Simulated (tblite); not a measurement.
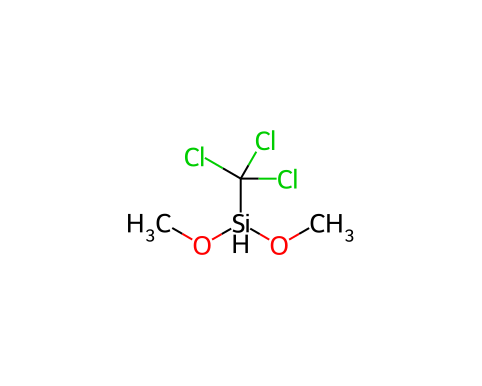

Simulated data, not a measurement (program: tblite).

Q: Write the SMILES.

A: CO[SiH](OC)C(Cl)(Cl)Cl

Q: Give the formula, hydrogens included.

A: C3H7Cl3O2Si.

Q: An optimisation with GFN2-xTB gave a structure of which point group?

A: C1. Other conformers may differ.

Cost: the GFN2-xTB harmonic vibrations run behind this (16 atoms in its input) took 0.87 s of wall time on one thread of Arm Neoverse V1, with a peak memory of 0.17 GiB. The host was shared with other jobs, which can slow a run.
